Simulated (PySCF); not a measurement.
**triplet C3H4 at 6 levels**

Wanted: a comparison of 6 runs (U-wB97X/def2-SVPD, UB3LYP/def2-SVPD, UBLYP/def2-SVPD, UM06-2X/def2-SVPD, USVWN5/def2-SVPD, UTPSS/def2-SVPD) of triplet C3H4. 

The calculation is run with PySCF 2.14.0.

2 further runs of the same task are left out: 2 that didn't finish.

### Step 1. The structure to begin with

The species is C3H4 (7 atoms), meant as a triplet with charge 0. As SMILES of the parent species, `C#CC`. The coordinates come from a PBE0-D4/def2-TZVP relaxation. That shape belongs to the parent species and isn't relaxed for this state.

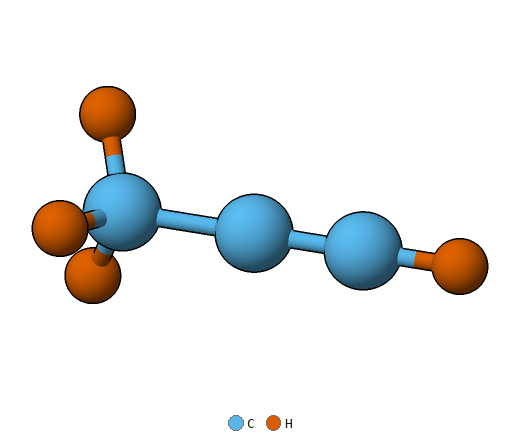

Viewed from a chosen angle; carbon blue, hydrogen orange.

### Step 2. The energy at U-wB97X/def2-SVPD (run 1)

Contents of input.py:

```python
from pyscf import gto, dft

mol = gto.Mole()
mol.atom = '''
C     -2.545820    -1.265304    -1.496588
C     -0.748955    -0.372257    -0.440514
C      1.421320     0.706361     0.835599
H     -4.138992    -2.056910    -2.433438
H      2.383379     2.072803    -0.376717
H      0.849753     1.677737     2.565379
H      2.779352    -0.762429     1.346279
'''
mol.verbose = 3
mol.basis = 'def2-svpd'
mol.max_memory = 1860
mol.unit = 'bohr'
mol.spin = 2
mol.build()

mf = dft.UKS(mol)
mf.xc = 'wb97x'
mf.conv_tol = 1e-10
mf.grids.level = 5
mf.kernel()
if not mf.converged:
    mf = mf.newton().run(mf.mo_coeff, mf.mo_occ)

etot = mf.e_tot
print('E = %.10f Eh' % etot)
```

The run is started by

```console
$ OMP_NUM_THREADS=1 python input.py
```

Log:

```text
WARN: HOMO 0.0335050878422832 >= LUMO -0.31666420871854

converged SCF energy = -116.31966640238  <S^2> = 2.0073469  2S+1 = 3.004894
E = -116.3196664024 Eh
```

Run time: 38 s. Hardware: 1 thread of Arm Neoverse V2, shared host; peak memory 0.47 GiB.

### Step 3. The energy at UB3LYP/def2-SVPD (run 2)

Contents of mol.xyz:

```xyz
7

C     -1.347190    -0.669570    -0.791960
C     -0.396330    -0.196990    -0.233110
C      0.752130     0.373790     0.442180
H     -2.190260    -1.088470    -1.287720
H      1.261230     1.096880    -0.199350
H      0.449670     0.887820     1.357540
H      1.470770    -0.403460     0.712420
```

Contents of run.py:

```python
from pyscf import gto, dft

molecule = gto.Mole()
molecule.atom = 'mol.xyz'
molecule.spin = 2
molecule.verbose = 3
molecule.basis = 'def2-svpd'
molecule.max_memory = 1860
molecule.build()

myscf = dft.UKS(molecule, xc='b3lyp')
myscf.grids.level = 5
myscf.conv_tol = 1e-10
myscf.kernel()
if not myscf.converged:
    myscf = myscf.newton().run(myscf.mo_coeff, myscf.mo_occ)

e_final = myscf.e_tot
print(f'total energy: {e_final:.8f} hartree')
```

The run is started by

```console
$ OMP_NUM_THREADS=1 python run.py
```

Log:

```text
WARN: HOMO -0.0322398078295686 >= LUMO -0.330268928682683

WARN: HOMO -0.0272507295023861 >= LUMO -0.13878099122119

WARN: HOMO -0.07215350177764 >= LUMO -0.189217310125369

WARN: HOMO -0.0699383862983183 >= LUMO -0.178994428946452

WARN: HOMO -0.0709551291837807 >= LUMO -0.177250341524462

WARN: HOMO -0.0715937258300112 >= LUMO -0.176927273609219

WARN: HOMO -0.0714066387196568 >= LUMO -0.176479424596247

WARN: HOMO -0.0714353509539163 >= LUMO -0.176552053170181

WARN: HOMO -0.0714382158182501 >= LUMO -0.176584527237912

WARN: HOMO -0.0714321178015291 >= LUMO -0.176586732945812

WARN: HOMO -0.0714334391485845 >= LUMO -0.176588764666655

WARN: HOMO -0.0714323149132303 >= LUMO -0.17658606840297

WARN: HOMO -0.0714340243242995 >= LUMO -0.176587941329279

converged SCF energy = -116.364066146391  <S^2> = 2.0059192  2S+1 = 3.0039435
total energy: -116.36406615 hartree
```

Wall time 24 s (1 thread of Arm Neoverse V2, shared host); peak memory 0.47 GiB.

Runs 3 to 5 aren't shown in full; the table further down has their settings and results.

### Step 4. A single-point energy at UTPSS/def2-SVPD (run 6)

Contents of job.py:

```python
from pyscf import gto, dft

mol = gto.M(
    atom='''
C   -1.347190  -0.669570  -0.791960
C   -0.396330  -0.196990  -0.233110
C    0.752130   0.373790   0.442180
H   -2.190260  -1.088470  -1.287720
H    1.261230   1.096880  -0.199350
H    0.449670   0.887820   1.357540
H    1.470770  -0.403460   0.712420
''',
    spin=2,
    basis='def2-svpd',
    verbose=3,
    max_memory=1860,
)

mf = dft.UKS(mol, xc='tpss')
mf.conv_tol = 1e-10
mf.grids.level = 5
mf.kernel()
if not mf.converged:
    mf = mf.newton().run(mf.mo_coeff, mf.mo_occ)

e_final = mf.e_tot
print('Final energy', e_final)
```

The run is started by

```console
$ OMP_NUM_THREADS=1 python job.py
```

Log:

```text
WARN: HOMO -0.0518318692371347 >= LUMO -0.334049943026195

WARN: HOMO 0.0154749882056301 >= LUMO -0.141019725542542

WARN: HOMO -0.0490552934101669 >= LUMO -0.216787209349385

WARN: HOMO -0.0405346327773137 >= LUMO -0.200549453805924

WARN: HOMO -0.0411380972493238 >= LUMO -0.196395323956488

WARN: HOMO -0.0417509540333421 >= LUMO -0.195844790267669

WARN: HOMO -0.0415889274183763 >= LUMO -0.195436953882655

WARN: HOMO -0.0416476677833244 >= LUMO -0.195539796443392

WARN: HOMO -0.0416334781801226 >= LUMO -0.195502116485114

WARN: HOMO -0.041630176556319 >= LUMO -0.195495891163472

WARN: HOMO -0.0416310151737931 >= LUMO -0.195498840018534

WARN: HOMO -0.0416322931897386 >= LUMO -0.195500235188647

WARN: HOMO -0.0416308406351575 >= LUMO -0.195498464326063

converged SCF energy = -116.386208291198  <S^2> = 2.0075091  2S+1 = 3.0050019
Final energy -116.38620829119805
```

Run time: 60 s. Hardware: 1 thread of Arm Neoverse V2, shared host; peak memory 0.52 GiB.

### Step 5. The series

```
run              level  energy (Eh)  dipole moment (D)  HOMO energy (eV)   ⟨S²⟩  wall time
  1  U-wB97X/def2-SVPD  -116.319666               0.80             -4.32  2.007       38 s
  2   UB3LYP/def2-SVPD  -116.364066               0.77             -1.94  2.006       24 s
  3    UBLYP/def2-SVPD  -116.301855               0.78             -0.91  2.005       30 s
  4  UM06-2X/def2-SVPD  -116.288614               0.76             -3.07  2.008       79 s
  5   USVWN5/def2-SVPD  -115.244788               0.94             -1.04  2.003       17 s
  6    UTPSS/def2-SVPD  -116.386208               0.72             -1.13  2.008       60 s
```

### Step 6. Summary of results

| quantity | value |
| --- | --- |
| run 6: total energy | -116.38621 Eh |
| run 6: dipole moment | 0.72 D |
| run 6: HOMO energy (highest over α and β) | -1.13 eV |
| run 6: ⟨S²⟩ | 2.008 |

**Reading.** The dipole moment (its size) runs from 0.72 D (UTPSS/def2-SVPD) to 0.94 D (USVWN5/def2-SVPD). Totals of different functionals can't be ranked against each other. All runs together took 4.1 min, the longest 79 s.
